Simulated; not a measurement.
# How the atoms sit in PtC

PtC, trigonal, space group P31m (No. 157); a = 5.468 Å and c = 5.753 Å. The picture shows the structure after relaxing cell and atoms with LDA.

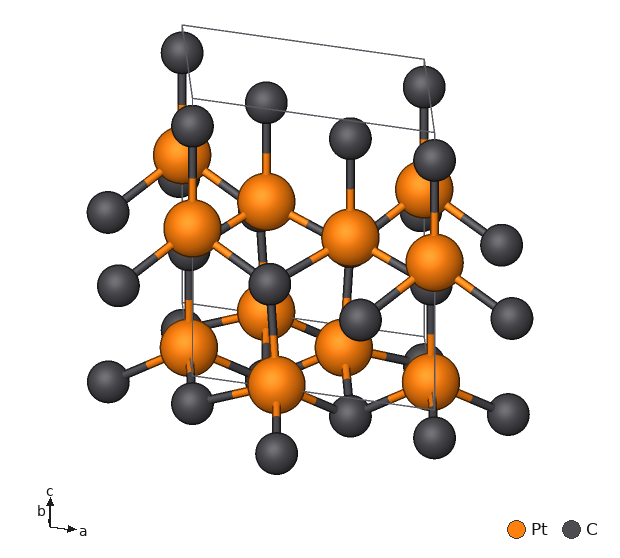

The frame is the conventional cell. Atoms beyond the cell are drawn where they complete the neighbours of those inside.

Of the 6 Pt atoms in the cell, 5 have four C neighbours, 1.99–2.07 Å away, at the corners of a distorted tetrahedron. The other 1 has four C neighbours, three at 1.98 Å and one at 2.12 Å. Each C is bound to four Pt. The bonds link all atoms into one three-dimensional net.

With 6 formula units in a cell of 149.0 Å³ the density is 13.85 g/cm³. The structure was constructed for the calculation and doesn't come from an experiment.

Cost of the run (cell relaxation, LDA, PtC, 12 atoms, k-mesh 9×9×6, cutoff 420 eV): 75 s of wall time on 4 threads of Intel Xeon Platinum 8488C (Sapphire Rapids), shared host.
